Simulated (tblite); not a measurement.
Run report: C4H6BFP, frequency calculation

System: C4H6BFP, multiplicity 2.
Method: GFN2-xTB harmonic vibrations, gas phase (tblite 0.8.0).

It belongs to a series of runs on one base structure; here: H removed from sp2 C.

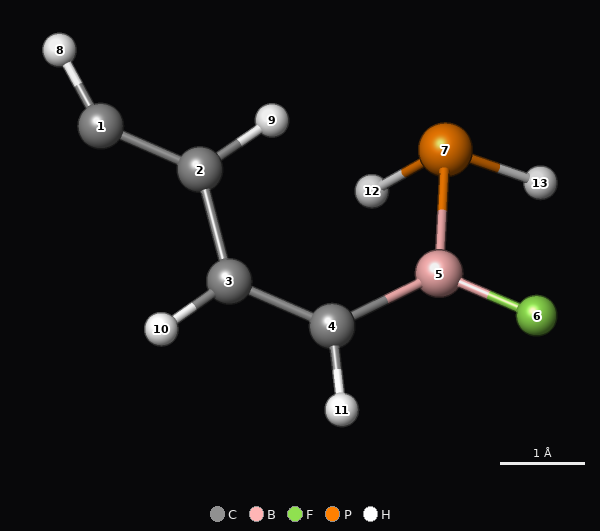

**Figure 1.** The structure (ball-and-stick view, seen at a tilt; atoms are numbered from 1 in the order of the input). Bond lengths as drawn: B–C 1.54 Å, B–F 1.33 Å, B–P 1.91 Å, C–C 1.30 to 1.45 Å, C–H 1.06 to 1.11 Å and H–P 1.38 to 1.39 Å.

Input file
```
{"job": {"kind": "ir", "xc": "GFN2-xTB", "basis": "xTB"}, "charge": 0, "multiplicity": 2}
C      2.109228    -1.001808    -1.539269
C      1.223062    -0.502053    -0.734403
C      0.861264     0.896653    -0.640910
C     -0.084062     1.394730     0.177115
B     -1.016645     0.628991     1.140921
F     -1.558667     1.315410     2.142888
P     -1.426690    -1.236670     1.067240
H      2.529360    -1.945581    -1.793525
H      0.666395    -1.154510    -0.028680
H      1.433149     1.561202    -1.277046
H     -0.208545     2.472664     0.165911
H     -1.814594    -1.280085    -0.259662
H     -2.717643    -1.148456     1.561690
```

The first line tells a small driver script what to run in tblite; the rest is the geometry in Å.

Run as:
```bash
OMP_NUM_THREADS=1 python <driver script> task.json out
```

Output
```
mode    cm-1     km/mol
  1      54.2      0.75
  2     115.3      0.55
  3     156.5      3.02
  4     205.2      3.48
  5     244.2      8.91
  6     291.4      9.12
  7     298.7     10.37
  8     367.4      9.00
  9     431.7     21.08
 10     523.0     24.27
 11     605.7     14.09
 12     645.2     58.01
 13     687.4     54.46
 14     705.4     30.92
 15     743.2     13.11
 16     764.2     22.57
 17     814.2     11.33
 18     953.3      4.77
 19     991.1    113.88
 20    1084.7     60.00
 21    1126.0     23.15
 22    1167.0     78.55
 23    1198.9    259.05
 24    1238.4     25.65
 25    1352.7     30.74
 26    1596.9     99.43
 27    1683.1      7.52
 28    2309.5     86.65
 29    2389.2    146.59
 30    2623.8      6.29
 31    3029.9     17.77
 32    3048.5     42.56
 33    3207.0      7.51
```

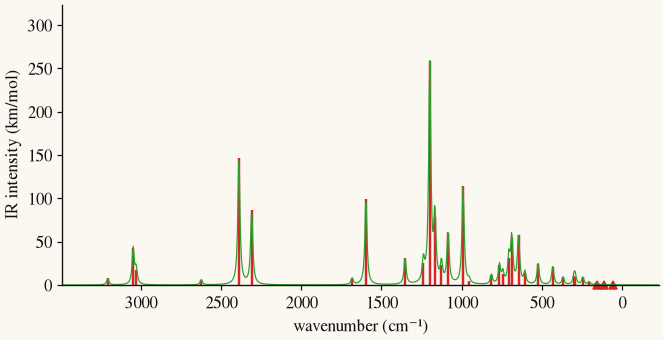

**Figure 2.** Harmonic infrared spectrum, unscaled: sticks (degenerate modes added up, dark ones marked on the axis) with a Lorentzian envelope of 16 cm⁻¹ full width, scaled to the tallest stick. 33 modes from 54 to 3207 cm⁻¹, none imaginary. The strongest line is at 1199 cm⁻¹ (259 km/mol).

Summary

- outcome: converged
- total energy: −543.6859 eV
- zero-point energy: 52.3980 kcal/mol
- hardware: 1 CPU thread, shared host
- peak memory: 0.18 GiB

Time and hardware: the GFN2-xTB harmonic vibrations run behind this (13 atoms in its input) took 0.37 s of wall time on one thread of Arm Neoverse V1. The machine was shared with other jobs, which can slow a run.
